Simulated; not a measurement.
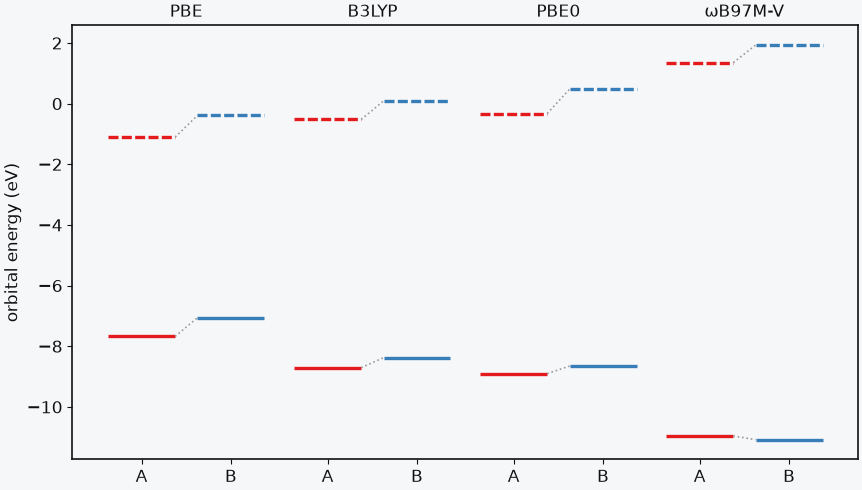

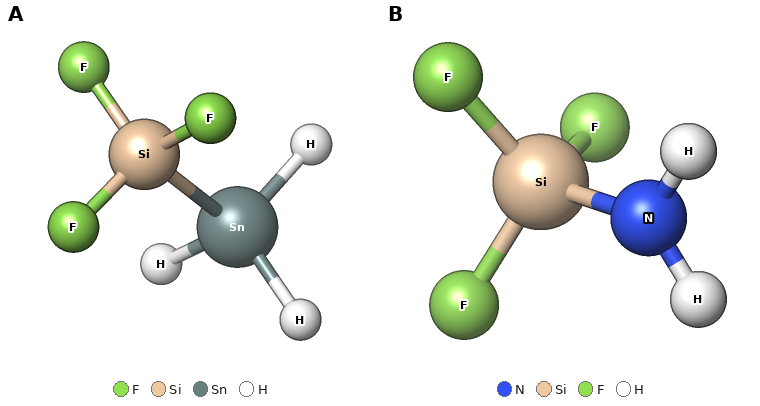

One change: A, SnSiH₃F₃ (SMILES F[Si](F)(F)[SnH3]), becomes B, SiNH₂F₃ (SMILES N[Si](F)(F)F). SnH₃ on Si is replaced by NH₂. HOMO (solid) and LUMO (dashed) computed in def2-TZVPP at PBE0-D4/def2-TZVP geometries, both minima by their frequencies, gas phase. Empty levels above zero depend strongly on the basis.

Q: What does the change do to HOMO and LUMO?

A: PBE: the HOMO rises by 0.62 eV, the LUMO rises by 0.71 eV, and the separation goes from 6.57 to 6.67 eV. B3LYP: the HOMO rises by 0.33 eV, the LUMO rises by 0.61 eV, and the separation goes from 8.18 to 8.47 eV. PBE0: the HOMO rises by 0.25 eV, the LUMO rises by 0.80 eV, and the separation goes from 8.58 to 9.13 eV. ωB97M-V: the HOMO falls by 0.13 eV, the LUMO rises by 0.58 eV, and the separation goes from 12.31 to 13.01 eV.

Q: Do the functionals agree on the effect?

A: Not on every direction; the HOMO shift lies between −0.13 and 0.62 eV and the LUMO shift between 0.58 and 0.80 eV, while the separations themselves differ by up to 6.3 eV between functionals.

Note: core potentials past krypton; spin-orbit coupling is left out, and with Sn it can shift these values.
